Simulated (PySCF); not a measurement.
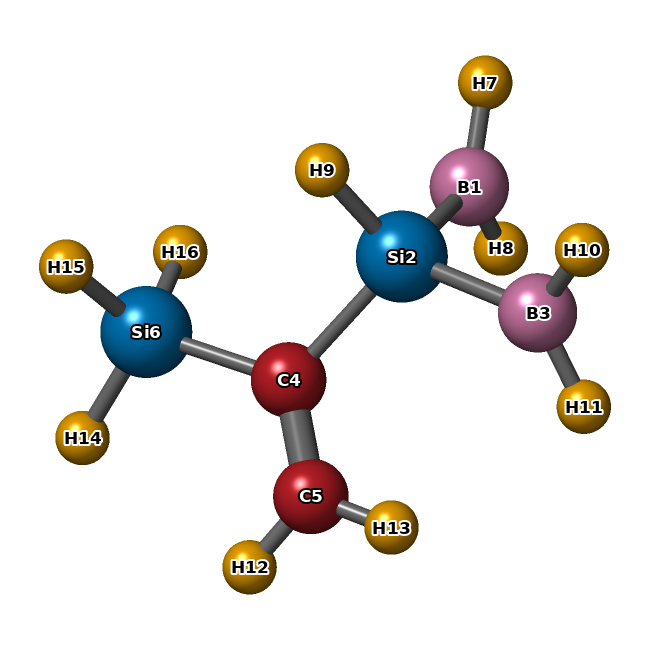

The thickness of each stick grows with its Mayer bond order. The computed structure is the end point of a GFN2-xTB optimisation. No frequency run is at hand to confirm it as a minimum. Method: PBE0/pcSseg-1 (PySCF 2.14.0).

List the Mayer bond orders of B1–Si2, Si2–B3, Si2–C4, C4–C5, C4–Si6 (bonds between heavy atoms, one of each equivalent set).

```
  bond  Mayer order  length (Å)
B1–Si2         0.98       1.963
Si2–B3         1.01       1.957
Si2–C4         0.80       1.920
 C4–C5         1.99       1.330
C4–Si6         0.88       1.888
```

The geometry is semi-empirical. Around B, Si such bond lengths and angles can be off by a tenth of an ångström or more and by several degrees, and values that hang on the shape move with them.

The PBE0/pcSseg-1 NMR shielding run behind this (16 atoms in its input) needed 33 s of wall time on one thread of Arm Neoverse V1, with a peak memory of 0.76 GiB. The host was shared, so the time is rough.
